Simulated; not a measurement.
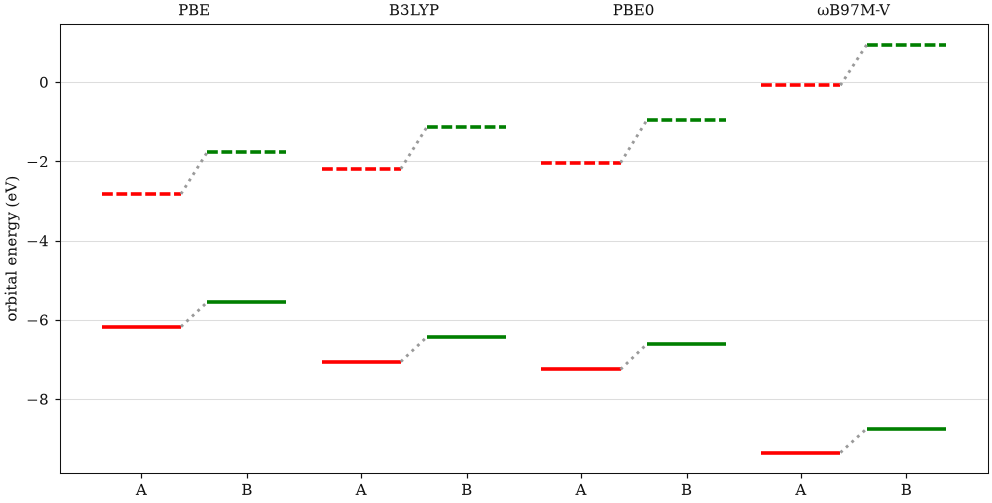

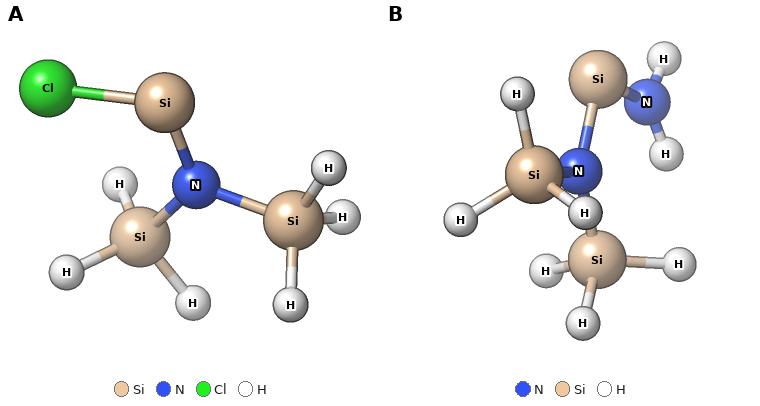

One change: A, Si₃NH₆Cl (SMILES [SiH3]N([SiH3])[Si]Cl), becomes B, Si₃N₂H₈ (SMILES N[Si]N([SiH3])[SiH3]). Cl on Si is replaced by NH₂. HOMO (solid) and LUMO (dashed) computed in def2-TZVPP at PBE0-D4/def2-TZVP geometries, both minima by their frequencies, gas phase. Empty levels above zero depend strongly on the basis.

Question: What does the change do to HOMO and LUMO?

Answer: PBE: the HOMO rises by 0.62 eV, the LUMO rises by 1.06 eV, and the separation goes from 3.35 to 3.79 eV. B3LYP: the HOMO rises by 0.63 eV, the LUMO rises by 1.07 eV, and the separation goes from 4.87 to 5.30 eV. PBE0: the HOMO rises by 0.64 eV, the LUMO rises by 1.08 eV, and the separation goes from 5.22 to 5.65 eV. ωB97M-V: the HOMO rises by 0.61 eV, the LUMO rises by 1.03 eV, and the separation goes from 9.27 to 9.69 eV.

Question: Do the functionals agree on the effect?

Answer: They agree on the direction for both levels; the HOMO shift lies between 0.61 and 0.64 eV and the LUMO shift between 1.03 and 1.08 eV, while the separations themselves differ by up to 5.9 eV between functionals.

Note: one conformer of each flexible molecule.
